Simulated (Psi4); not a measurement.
Energy and gradient calculation, with input and output: C3H6O

C3H6O, computed with wB97X/6-31G*, RKS (Psi4 1.11).

The geometry comes from this level: PBE0-D4/def2-TZVP.

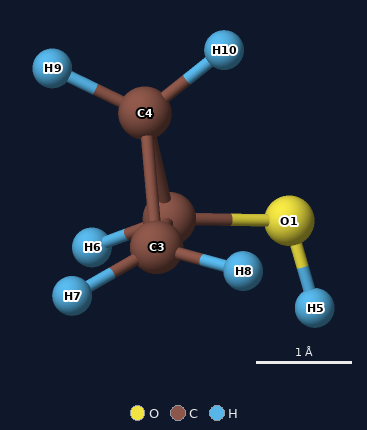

Fig. 1: The structure (ball-and-stick view, seen at a tilt; atoms are numbered from 1 in the order of the input).

### Input file (input.json)
```
{
 "schema_name": "qcschema_input",
 "schema_version": 1,
 "molecule": {
  "schema_name": "qcschema_molecule",
  "schema_version": 2,
  "symbols": ["O", "C", "C", "C", "H", "H", "H", "H", "H", "H"],
  "geometry": [-1.19001723, 1.9361189, -2.32186869, -1.04210837, 0.67648416, -0.01553355, 0.34886234, -1.77981965, 0.13577682, 1.48821601, 0.60588399, 1.19030069, -2.3867241, 1.05936157, -3.36936278, -2.67324437, 0.92366034, 1.21195695, -0.32270853, -3.21211867, 1.4344722, 1.14963379, -2.49203853, -1.60800575, 1.61467649, 0.82887167, 3.21973427, 3.01341397, 1.45357734, 0.12254874],
  "molecular_charge": 0,
  "molecular_multiplicity": 1,
  "fix_symmetry": "c1",
  "fix_com": true,
  "fix_orientation": true
 },
 "driver": "gradient",
 "model": {
  "method": "wb97x",
  "basis": "6-31G*"
 },
 "keywords": {
  "puream": true,
  "e_convergence": 1e-09,
  "d_convergence": 1e-08,
  "scf_type": "pk",
  "dft_radial_points": 99,
  "dft_spherical_points": 590
 }
}
```

Machine: 1 thread of Intel Xeon (Granite Rapids), 64 GiB of memory available, shared host.

Launch command:
```bash
psi4 --qcschema input.json -n 1 --memory 2200MB
```

### Output
```
Psi4 1.11 release

gradient() will perform analytic gradient computation.

   => Loading Basis Set <=

    Name: 6-31G*
    Role: ORBITAL
    Keyword: BASIS

         ---------------------------------------------------------
                                   SCF
                              RKS Reference
                        1 Threads,   2098 MiB Core
         ---------------------------------------------------------

  ==> Geometry <==

    Molecular point group: c1
    Full point group: C1

    Geometry (in Bohr), charge = 0, multiplicity = 1:

       Center              X                  Y                   Z               Mass
    ------------   -----------------  -----------------  -----------------  -----------------
         O           -1.190017230000     1.936118900000    -2.321868690000    15.994914619570
         C           -1.042108370000     0.676484160000    -0.015533550000    12.000000000000
         C            0.348862340000    -1.779819650000     0.135776820000    12.000000000000
         C            1.488216010000     0.605883990000     1.190300690000    12.000000000000
         H           -2.386724100000     1.059361570000    -3.369362780000     1.007825032230
         H           -2.673244370000     0.923660340000     1.211956950000     1.007825032230
         H           -0.322708530000    -3.212118670000     1.434472200000     1.007825032230
         H            1.149633790000    -2.492038530000    -1.608005750000     1.007825032230
         H            1.614676490000     0.828871670000     3.219734270000     1.007825032230
         H            3.013413970000     1.453577340000     0.122548740000     1.007825032230

  Running in c1 symmetry.

  Rotational constants: A =      0.55831  B =      0.21827  C =      0.18940 [cm^-1]
  Rotational constants: A =  16737.61846  B =   6543.56594  C =   5678.02468 [MHz]
  Nuclear repulsion =  124.895450674155171

  Charge       = 0
  Multiplicity = 1
  Electrons    = 32
  Nalpha       = 16
  Nbeta        = 16

  ==> Algorithm <==

  SCF Algorithm Type is PK.
  DIIS enabled.
  MOM disabled.
  Fractional occupation disabled.
  Guess Type is SAD.
  Energy threshold   = 1.00e-09
  Density threshold  = 1.00e-08
  Integral threshold = 1.00e-12

  ==> Primary Basis <==

  Basis Set: 6-31G*
    Blend: 6-31G*
    Number of shells: 36
    Number of basis functions: 68
    Number of Cartesian functions: 72
    Spherical Harmonics?: true
    Max angular momentum: 2

  ==> DFT Potential <==

   => LibXC <=

    Version 7.1.2

   => Composite Functional: WB97X <=

    wB97X Hyb-GGA Exchange-Correlation Functional

    Deriv               =              1
    GGA                 =           TRUE
    Meta                =          FALSE

    Exchange Hybrid     =           TRUE
    MP2 Hybrid          =          FALSE

   => Exchange-Correlation Functionals <=

    1.0000   wB97X range-separated functional

   => Exact (HF) Exchange <=

    0.8423            HF,LR [omega = 0.3000]
    0.1577               HF

   => LibXC Density Thresholds  <==

    XC_HYB_GGA_XC_WB97X:  1.00E-14

   => Molecular Quadrature <=

    Radial Scheme          =       TREUTLER
    Pruning Scheme         =           NONE
    Nuclear Scheme         =       TREUTLER

    Blocking Scheme        =         OCTREE
    BS radius alpha        =              1
    Pruning alpha          =              1
    Radial Points          =             99
    Spherical Points       =            590
    Total Points           =         547062
    Total Blocks           =           3872
    Max Points             =            256
    Max Functions          =             68
    Weights Tolerance      =       1.00E-15

  ==> Integral Setup <==

  Using in-core PK algorithm.
   Calculation information:
      Number of atoms:                  10
      Number of AO shells:              36
      Number of primitives:             84
      Number of atomic orbitals:        72
      Number of basis functions:        68

      Integral cutoff                 1.00e-12
      Number of threads:                 1

  Performing in-core PK
  Using 8259093 doubles for integral storage.
  We computed 219190 shell quartets total.
  Whereas there are 222111 unique shell quartets.

  Computing range-separated integrals for PK
  We computed 219190 wK shell quartets total.
  Whereas there are 222111 wK unique shell quartets.

  ==> DiskJK: Disk-Based J/K Matrices <==

    J tasked:                  Yes
    K tasked:                  Yes
    wK tasked:                 Yes
    Omega:               3.000E-01
    Memory [MiB]:              575
    Schwarz Cutoff:          1E-12

  Cached 100.0% of DFT collocation blocks in 0.974 [GiB].

  Minimum eigenvalue in the overlap matrix is 4.7253147632E-03.
  Reciprocal condition number of the overlap matrix is 8.7143055773E-04.
    Using symmetric orthogonalization.

  ==> Pre-Iterations <==

  SCF Guess: Superposition of Atomic Densities via on-the-fly atomic UHF (no occupation information).

   -------------------------
    Irrep   Nso     Nmo
   -------------------------
     A         68      68
   -------------------------
    Total      68      68
   -------------------------

  ==> Iterations <==

                        Total Energy        Delta E     RMS |[F,P]|

   @RKS iter SAD:  -192.59709966273707   -1.92597e+02   0.00000e+00
   @RKS iter   1:  -192.90937749120383   -3.12278e-01   8.11459e-03 ADIIS/DIIS
   @RKS iter   2:  -192.97346775181325   -6.40903e-02   6.60091e-03 ADIIS/DIIS
   @RKS iter   3:  -193.05169751557625   -7.82298e-02   7.20338e-04 ADIIS/DIIS
   @RKS iter   4:  -193.05257083623084   -8.73321e-04   2.99724e-04 ADIIS/DIIS
   @RKS iter   5:  -193.05276577484341   -1.94939e-04   3.90641e-05 DIIS
   @RKS iter   6:  -193.05277103123535   -5.25639e-06   6.29176e-06 DIIS
   @RKS iter   7:  -193.05277124993665   -2.18701e-07   1.74301e-06 DIIS
   @RKS iter   8:  -193.05277126403683   -1.41002e-08   5.33033e-07 DIIS
   @RKS iter   9:  -193.05277126527005   -1.23322e-09   2.06023e-07 DIIS
   @RKS iter  10:  -193.05277126545400   -1.83945e-10   3.06836e-08 DIIS
   @RKS iter  11:  -193.05277126546017   -6.16751e-12   6.62604e-09 DIIS
  Energy and wave function converged.

  ==> Post-Iterations <==

   Electrons on quadrature grid:
      Ntotal   =   31.9999988313 ; deviation = -1.169e-06

    Orbital Energies [Eh]
    ---------------------

    Doubly Occupied:

       1A    -19.206941     2A    -10.310466     3A    -10.257386
       4A    -10.256043     5A     -1.152574     6A     -0.973851
       7A     -0.727900     8A     -0.712039     9A     -0.639155
      10A     -0.592129    11A     -0.541125    12A     -0.487893
      13A     -0.465327    14A     -0.433433    15A     -0.380309
      16A     -0.355751

    Virtual:

      17A      0.187336    18A      0.212077    19A      0.217540
      20A      0.250837    21A      0.267352    22A      0.275532
      23A      0.334468    24A      0.360123    25A      0.366914
      26A      0.386259    27A      0.596618    28A      0.668464
      29A      0.678788    30A      0.700786    31A      0.741971
      32A      0.756332    33A      0.791809    34A      0.817351
      35A      0.868914    36A      0.891229    37A      0.956441
      38A      0.993914    39A      1.016249    40A      1.027018
      41A      1.063556    42A      1.077819    43A      1.163666
      44A      1.174880    45A      1.326528    46A      1.378201
      47A      1.455642    48A      1.574489    49A      1.720412
      50A      1.817534    51A      1.893130    52A      1.909864
      53A      1.967451    54A      1.973086    55A      1.990388
      56A      2.062901    57A      2.192466    58A      2.248693
      59A      2.376853    60A      2.380934    61A      2.409279
      62A      2.608808    63A      2.615817    64A      2.639616
      65A      2.717427    66A      2.817936    67A      2.916443
      68A      3.005208

    Final Occupation by Irrep:
              A
    DOCC [    16 ]
    NA   [    16 ]
    NB   [    16 ]

  @RKS Final Energy:  -193.05277126546017

   => Energetics <=

    Nuclear Repulsion Energy =            124.8954506741551711
    One-Electron Energy =                -508.4671675664299073
    Two-Electron Energy =                 209.3188862774652819
    DFT Exchange-Correlation Energy =     -18.7999406506507292
    Empirical Dispersion Energy =           0.0000000000000000
    VV10 Nonlocal Energy =                  0.0000000000000000
    Total Energy =                       -193.0527712654601658

Computation Completed

Properties will be evaluated at   0.000000,   0.000000,   0.000000 [a0]

Properties computed using the SCF density matrix

 Multipole Moments:

 ------------------------------------------------------------------------------------
     Multipole            Electronic (a.u.)      Nuclear  (a.u.)        Total (a.u.)
 ------------------------------------------------------------------------------------

 L = 1.  Multiply by 2.5417464519 to convert [e a0] to [Debye]
 Dipole X            :          4.0137095           -4.3552707           -0.3415612
 Dipole Y            :        -11.5802385           11.0655559           -0.5146826
 Dipole Z            :          9.7563749           -9.7003421            0.0560327
 Magnitude           :                                                    0.6202434

 ------------------------------------------------------------------------------------

	total time  =         12 seconds =       0.20 minutes

         ------------------------------------------------------------
                                   SCF GRAD
         ------------------------------------------------------------

  ==> Geometry <==

    Molecular point group: c1
    Full point group: C1

    Geometry (in Bohr), charge = 0, multiplicity = 1:

       Center              X                  Y                   Z               Mass
    ------------   -----------------  -----------------  -----------------  -----------------
         O           -1.190017230000     1.936118900000    -2.321868690000    15.994914619570
         C           -1.042108370000     0.676484160000    -0.015533550000    12.000000000000
         C            0.348862340000    -1.779819650000     0.135776820000    12.000000000000
         C            1.488216010000     0.605883990000     1.190300690000    12.000000000000
         H           -2.386724100000     1.059361570000    -3.369362780000     1.007825032230
         H           -2.673244370000     0.923660340000     1.211956950000     1.007825032230
         H           -0.322708530000    -3.212118670000     1.434472200000     1.007825032230
         H            1.149633790000    -2.492038530000    -1.608005750000     1.007825032230
         H            1.614676490000     0.828871670000     3.219734270000     1.007825032230
         H            3.013413970000     1.453577340000     0.122548740000     1.007825032230

  Nuclear repulsion =  124.895450674155171

  ==> Basis Set <==

  Basis Set: 6-31G*
    Blend: 6-31G*
    Number of shells: 36
    Number of basis functions: 68
    Number of Cartesian functions: 72
    Spherical Harmonics?: true
    Max angular momentum: 2

  ==> DirectJKGrad: Integral-Direct SCF Gradients <==

    Gradient:                    1
    J tasked:                  Yes
    K tasked:                  Yes
    wK tasked:                 Yes
    Omega:               3.000E-01
    Integrals threads:           1
    Schwarz Cutoff:          1E-12

  ==> DFT Potential <==

   => LibXC <=

    Version 7.1.2

   => Composite Functional: WB97X <=

    wB97X Hyb-GGA Exchange-Correlation Functional

    Deriv               =              1
    GGA                 =           TRUE
    Meta                =          FALSE

    Exchange Hybrid     =           TRUE
    MP2 Hybrid          =          FALSE

   => Exchange-Correlation Functionals <=

    1.0000   wB97X range-separated functional

   => Exact (HF) Exchange <=

    0.8423            HF,LR [omega = 0.3000]
    0.1577               HF

   => LibXC Density Thresholds  <==

    XC_HYB_GGA_XC_WB97X:  1.00E-14

   => Molecular Quadrature <=

    Radial Scheme          =       TREUTLER
    Pruning Scheme         =           NONE
    Nuclear Scheme         =       TREUTLER

    Blocking Scheme        =         OCTREE
    BS radius alpha        =              1
    Pruning alpha          =              1
    Radial Points          =             99
    Spherical Points       =            590
    Total Points           =         547062
    Total Blocks           =           3872
    Max Points             =            256
    Max Functions          =             68
    Weights Tolerance      =       1.00E-15

  -Total Gradient:
     Atom            X                  Y                   Z
    ------   -----------------  -----------------  -----------------
       1       -0.003534795519    -0.004175450644     0.000622492107
       2        0.003053181336    -0.000789017421     0.000507554144
       3       -0.000394770428     0.001046161773     0.000046846583
       4       -0.001505464530     0.000063402464    -0.000478136846
       5        0.002841684355     0.002592827542     0.001730250438
       6        0.001805045847    -0.000205409604    -0.001533114251
       7        0.000638085517     0.001918551407    -0.001489279085
       8       -0.000902917400     0.000990265234     0.001993874420
       9       -0.000326369582    -0.000313348849    -0.002484624463
      10       -0.001663794269    -0.001133021503     0.001084727462

	total time  =          3 seconds =       0.05 minutes

    Psi4 run time: 0:00:14.87
```

### File result.json
```
{
 "driver": "gradient",
 "model": {
  "method": "wb97x",
  "basis": "6-31G*"
 },
 "success": true,
 "return_result": [-0.0035347955193343328, -0.004175450643978229, 0.0006224921068481576, 0.0030531813357638493, -0.0007890174205632851, 0.0005075541439996216, -0.0003947704283845353, 0.0010461617727197114, 4.6846582844372285e-05, -0.0015054645297056524, 6.340246406972075e-05, -0.000478136846287433, 0.00284168435511295, 0.002592827542275772, 0.0017302504375053401, 0.001805045846907577, -0.00020540960395575014, -0.0015331142509717594, 0.0006380855174875077, 0.0019185514071995285, -0.0014892790854795224, -0.0009029174001160545, 0.0009902652343201923, 0.001993874420422259, -0.0003263695824484922, -0.0003133488489749092, -0.002484624462839591, -0.001663794269024979, -0.0011330215026463114, 0.0010847274617942493],
 "properties": {
  "calcinfo_nbasis": 68,
  "calcinfo_nmo": 68,
  "calcinfo_nalpha": 16,
  "calcinfo_nbeta": 16,
  "calcinfo_natom": 10,
  "nuclear_repulsion_energy": 124.89545067415517,
  "return_energy": -193.05277126546017,
  "return_gradient": [-0.0035347955193343328, -0.004175450643978229, 0.0006224921068481576, 0.0030531813357638493, -0.0007890174205632851, 0.0005075541439996216, -0.0003947704283845353, 0.0010461617727197114, 4.6846582844372285e-05, -0.0015054645297056524, 6.340246406972075e-05, -0.000478136846287433, 0.00284168435511295, 0.002592827542275772, 0.0017302504375053401, 0.001805045846907577, -0.00020540960395575014, -0.0015331142509717594, 0.0006380855174875077, 0.0019185514071995285, -0.0014892790854795224, -0.0009029174001160545, 0.0009902652343201923, 0.001993874420422259, -0.0003263695824484922, -0.0003133488489749092, -0.002484624462839591, -0.001663794269024979, -0.0011330215026463114, 0.0010847274617942493],
  "scf_one_electron_energy": -508.4671675664299,
  "scf_two_electron_energy": 209.31888627746528,
  "scf_xc_energy": -18.79994065065073,
  "scf_dipole_moment": [-0.34156116180471496, -0.5146825769942609, 0.056032742801663815],
  "scf_total_energy": -193.05277126546017,
  "scf_total_gradient": [-0.0035347955193343328, -0.004175450643978229, 0.0006224921068481576, 0.0030531813357638493, -0.0007890174205632851, 0.0005075541439996216, -0.0003947704283845353, 0.0010461617727197114, 4.6846582844372285e-05, -0.0015054645297056524, 6.340246406972075e-05, -0.000478136846287433, 0.00284168435511295, 0.002592827542275772, 0.0017302504375053401, 0.001805045846907577, -0.00020540960395575014, -0.0015331142509717594, 0.0006380855174875077, 0.0019185514071995285, -0.0014892790854795224, -0.0009029174001160545, 0.0009902652343201923, 0.001993874420422259, -0.0003263695824484922, -0.0003133488489749092, -0.002484624462839591, -0.001663794269024979, -0.0011330215026463114, 0.0010847274617942493],
  "scf_iterations": 11
 }
}
```

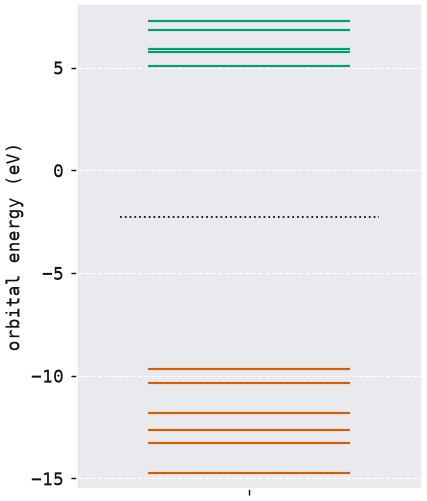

Fig. 2: Orbital energies near the frontier; the dotted line parts filled from empty levels, and levels within 0.02 eV of each other stand side by side. Highest filled −9.68 eV, lowest empty 5.10 eV, 14.78 eV apart.

### Results in brief

| quantity | value |
| --- | --- |
| outcome | converged |
| total energy | −193.052771 hartree |
| basis functions | 68 |
| largest force | 0.283 eV/Å |
| HOMO | −9.68 eV |
| LUMO | 5.10 eV |
| dipole moment | 1.58 D |
| wall time | 16 s |
| peak memory | 1.3 GiB |
